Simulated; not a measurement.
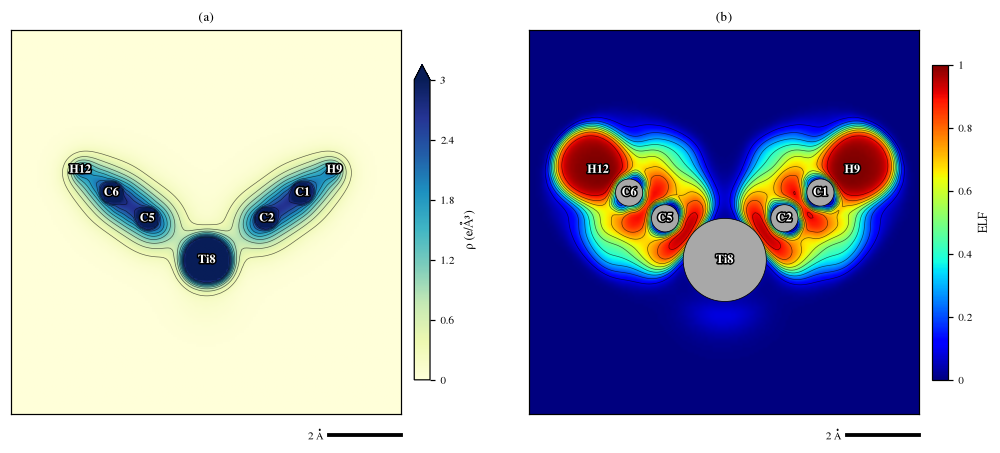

Figure. C6H4OTi. (a) total electron density; (b) electron localisation function on the plane of atoms C2, Ti8 and C5. Grey discs cover the atomic cores in the ELF map.

Geometry: PBE0-D4/def2-SVP.

Method: isolated molecule in a Gaussian basis; Kohn-Sham density functional theory, functional PBE0.

```yaml
atoms:
  - { symbol: C, position_ang: [-0.8384, 0.9168, 2.9212] }
  - { symbol: C, position_ang: [-0.3681, 0.6881, 1.8118] }
  - { symbol: C, position_ang: [-1.0175, 0.6594, -1.4321] }
  - { symbol: C, position_ang: [-1.8816, 0.8690, -2.2773] }
  - { symbol: C, position_ang: [0.8783, -1.6673, -0.1488] }
  - { symbol: C, position_ang: [1.1567, -2.8599, -0.2206] }
  - { symbol: O, position_ang: [1.7716, 1.2482, -0.3334] }
  - { symbol: Ti, position_ang: [0.3717, 0.2804, -0.0203] }
  - { symbol: H, position_ang: [-1.2554, 1.1139, 3.8945] }
  - { symbol: H, position_ang: [2.5108, 1.5566, -0.8646] }
  - { symbol: H, position_ang: [-2.6451, 1.0486, -3.0155] }
  - { symbol: H, position_ang: [1.3941, -3.9088, -0.2811] }
```

Question: Read the bonding off the picture.

Answer:
- Atoms in the plane: C, Ti and H.
- C–C (1.23 Å): ρ is about 2.6 e/Å³ halfway; the ELF peaks at about 0.85 between the atoms (a multiple bond).
- C–Ti (2.02 Å): ρ at the midpoint is about 0.78 e/Å³; the ELF peaks at about 0.95 in the valence shell of C, 0.7 Å from its nucleus, and is about 0.45 at the midpoint.
- C–H (1.08 Å): the density is about 2 e/Å³ at the midpoint; the ELF climbs to about 1 towards the hydrogen, as it does in any bond to H; a covalent bond by its length.

Time and hardware: the run behind this (12 atoms in its input) took 18 s on 2 threads of Intel Xeon Platinum 8259CL (Skylake/Cascade Lake). Launch command: `dft run input.yaml --threads 2 --pin off --max-ram 6090MiB --events-out events.jsonl --progress --plain --runs-dir runs`. The host was shared with other jobs. The program was a development build.
